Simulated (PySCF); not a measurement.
## Electronic structure of C₅H₉OPSi in real space

```xyz
17

C     3.5434   -0.5501    0.0761
C     2.1040   -0.5464   -0.0771
C     0.9110   -0.5691   -0.2057
C    -0.5121   -0.5379   -0.3699
C    -1.0167    0.3623   -1.5045
O    -1.9290    1.2020   -0.7985
Si   -1.5510    0.6655    0.7204
P    -3.3629   -0.1261    1.7613
H     3.8113   -0.3092    1.1049
H     3.9900    0.1908   -0.5871
H     3.9444   -1.5329   -0.1723
H    -0.9115   -1.5500   -0.4441
H    -0.2242    0.9756   -1.9359
H    -1.5495   -0.1607   -2.2987
H    -0.7160    1.6470    1.4254
H    -2.7182   -0.2843    2.9747
H    -3.8201    1.1355    2.0945
```

Geometry: GFN2-xTB.

Level of theory: PBE0/pcSseg-1, SCF density, gas phase, non-relativistic in PySCF 2.14.0.

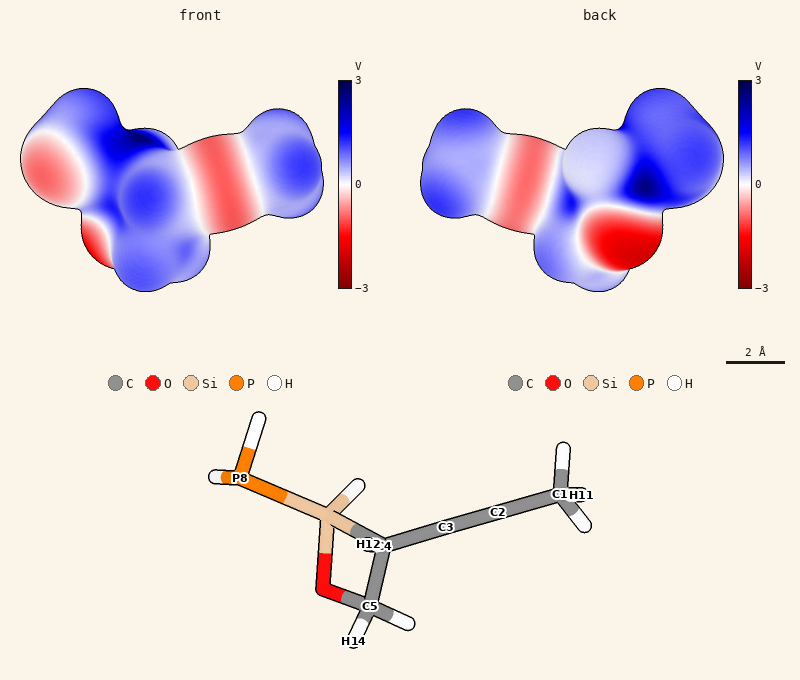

Figure 1. The electrostatic potential painted on the density surface at 0.004 e/bohr³, seen from the front and from behind; red is negative and blue positive. The bare structure is drawn below in the same view.

Which sites attract a positive test charge, and which a negative one?

A positive charge is drawn to the negative regions and a negative charge to the positive ones. The most negative region (about −1.9 V) lies over O6, the most positive (about +2.5 V) over Si7. O6 is a likely acceptor of a hydrogen bond.

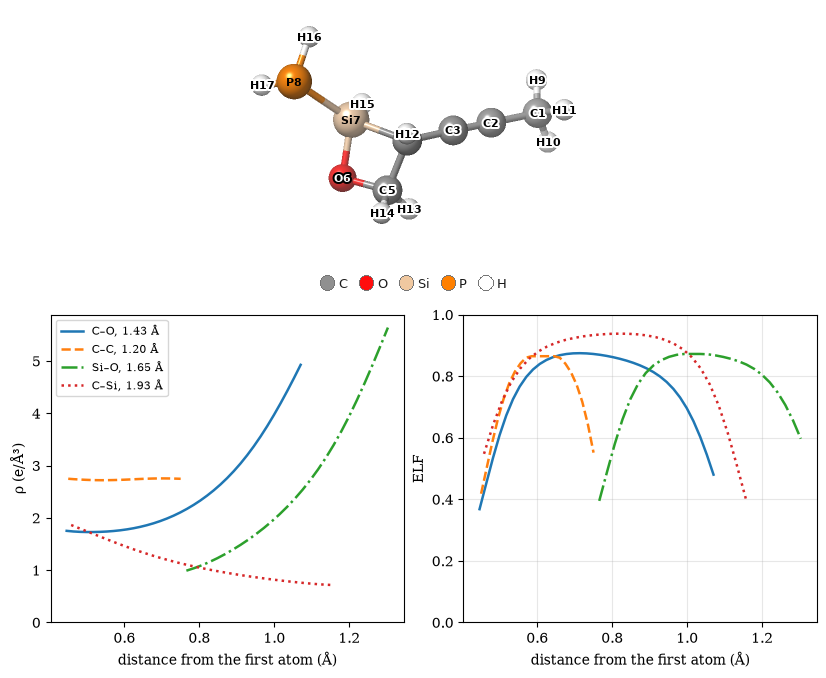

Figure 2. Total electron density and electron localisation function along straight lines between neighbouring atoms. The curves leave out the atomic cores. The structure is drawn too.

What kind of bonding do the profiles show?

C–O (1.43 Å): ρ is about 2 e/Å³ halfway, with its minimum of 1.7 e/Å³ about 0.5 Å from C; the ELF peaks at about 0.85 between the atoms; a polar covalent bond.
C–C (1.20 Å): the density is about 2.7 e/Å³ at the midpoint; the ELF peaks at about 0.85 between the atoms: a multiple bond.
Si–O (1.65 Å): ρ is about 1.2 e/Å³ halfway; the ELF peaks at about 0.85 between the atoms (a polar covalent bond).
C–Si (1.93 Å): ρ is about 0.85 e/Å³ halfway; the ELF peaks at about 0.95 between the atoms, as expected for a covalent bond.

The PBE0/pcSseg-1 NMR shielding run behind this (17 atoms in its input) took 80 s of wall time on one thread of Arm Neoverse N1, with a peak memory of 0.91 GiB. The host was shared with other jobs, which can slow a run.
